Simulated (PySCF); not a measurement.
## Run report: C4HCl3O2, spin–spin coupling calculation

- system: C4HCl3O2
- method: PBE0/def2-SVPD indirect spin-spin coupling, non-relativistic, gas phase (PySCF 2.14.0)

The geometry comes from this level: GFN2-xTB. It belongs to a series of runs on one base structure; here: PBE0/def2-SVPD; damp 0.3. Figures and captions count atoms from 1; the log counts them from 0 in places.

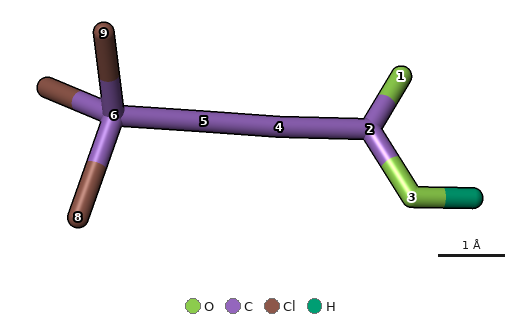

*The input geometry (stick view, seen at a tilt; atoms are numbered from 1 in the order of the input).*

Bond lengths as drawn: C–C 1.20 to 1.45 Å, C–Cl 1.78 to 1.79 Å, C–O 1.20 to 1.33 Å and H–O 0.97 Å.

The input
```
{"job": {"kind": "j", "xc": "PBE0", "basis": "def2-SVPD", "scf": {"damp": 0.3}}, "charge": 0, "multiplicity": 1}
O      2.261879     1.351234     0.875312
C      1.875196     0.435596     0.205706
O      2.663416    -0.453657    -0.394982
C      0.476724     0.158859    -0.053262
C     -0.700539    -0.012808    -0.233962
C     -2.099295    -0.234735    -0.451011
Cl    -2.915961     1.320773    -0.767955
Cl    -2.344113    -1.320624    -1.845315
Cl    -2.805940    -0.983450     1.007981
H      3.597515    -0.256534    -0.217883
```

The first line tells a small driver script what to run in PySCF; the rest is the geometry in Å.

Command:
```bash
OMP_NUM_THREADS=1 python <driver script> task.json out
```

Log
```
damping 0.30 in the first 6 cycles
final grid: 107864 points
cycle   1  E = -1682.3511283377  dE =  1.704e+00  |g| = 1.048e+00  |ddm| = 8.399e+00
cycle   2  E = -1682.3307222595  dE =  2.041e-02  |g| = 1.109e+00  |ddm| = 4.489e+00
cycle   3  E = -1682.2858669549  dE =  4.486e-02  |g| = 1.167e+00  |ddm| = 4.463e+00
cycle   4  E = -1682.0415145215  dE =  2.444e-01  |g| = 1.562e+00  |ddm| = 4.801e+00
cycle   5  E = -1681.8130723408  dE =  2.284e-01  |g| = 1.815e+00  |ddm| = 5.221e+00
cycle   6  E = -1665.2151734600  dE =  1.660e+01  |g| = 6.018e+00  |ddm| = 1.574e+01
cycle   7  E = -1451.1951403873  dE =  2.140e+02  |g| = 2.206e+01  |ddm| = 4.303e+02
cycle   8  E = -1559.2131056208  dE = -1.080e+02  |g| = 1.461e+01  |ddm| = 3.127e+02
cycle   9  E = -1640.1355188100  dE = -8.092e+01  |g| = 9.252e+00  |ddm| = 1.598e+02
cycle  10  E = -1679.8375279617  dE = -3.970e+01  |g| = 3.371e+00  |ddm| = 2.545e+01
cycle  11  E = -1677.9297660744  dE =  1.908e+00  |g| = 3.181e+00  |ddm| = 9.930e+00
cycle  12  E = -1682.2933662787  dE = -4.364e+00  |g| = 9.654e-01  |ddm| = 9.296e+00
cycle  13  E = -1682.5326515369  dE = -2.393e-01  |g| = 4.759e-01  |ddm| = 3.808e+00
cycle  14  E = -1682.5634271837  dE = -3.078e-02  |g| = 3.185e-01  |ddm| = 1.271e+00
cycle  15  E = -1682.5839385887  dE = -2.051e-02  |g| = 1.119e-01  |ddm| = 5.986e-01
cycle  16  E = -1682.5863895303  dE = -2.451e-03  |g| = 3.134e-02  |ddm| = 2.495e-01
cycle  17  E = -1682.5866251775  dE = -2.356e-04  |g| = 9.974e-03  |ddm| = 7.691e-02
cycle  18  E = -1682.5866470803  dE = -2.190e-05  |g| = 2.676e-03  |ddm| = 5.777e-02
cycle  19  E = -1682.5866486846  dE = -1.604e-06  |g| = 1.123e-03  |ddm| = 1.102e-02
cycle  20  E = -1682.5866489628  dE = -2.782e-07  |g| = 2.348e-04  |ddm| = 2.395e-03
cycle  21  E = -1682.5866489725  dE = -9.675e-09  |g| = 1.552e-04  |ddm| = 1.123e-03
cycle  22  E = -1682.5866489773  dE = -4.796e-09  |g| = 2.905e-05  |ddm| = 4.362e-04
cycle  23  E = -1682.5866489775  dE = -2.178e-10  |g| = 9.031e-06  |ddm| = 8.253e-05
converged SCF energy = -1682.5866489775

Indirect spin-spin couplings (Hz)
  i      j    bonds     total        FC       PSO       DSO        SD
  0 O    9 H    3      1.832    -0.542     2.314     0.060         -
  1 C    9 H    2     -6.026    -4.587    -0.927    -0.512         -
  2 O    9 H    1   -101.921   -93.183    -8.334    -0.404         -
  3 C    9 H    3     12.815    13.064     0.461    -0.710         -
  4 C    9 H    4      2.630     2.585     0.519    -0.474         -
  5 C    9 H    5     -0.297    -0.273     0.206    -0.230         -
```

Results in brief

```json
{"quantity": "outcome", "value": "converged"}
{"quantity": "total energy", "value": "−1682.586649 hartree"}
{"quantity": "HOMO", "value": "−8.80 eV"}
{"quantity": "LUMO", "value": "−2.46 eV"}
{"quantity": "dipole moment", "value": "1.84 D"}
{"quantity": "hardware", "value": "1 CPU thread, shared host"}
{"quantity": "wall time", "value": "36 s"}
{"quantity": "peak memory", "value": "0.85 GiB"}
```

Notes

Settings chosen away from the usual ones: PBE0/def2-SVPD; damp 0.3.

Hardware: one thread of Arm Neoverse V1. The machine was shared with other jobs.
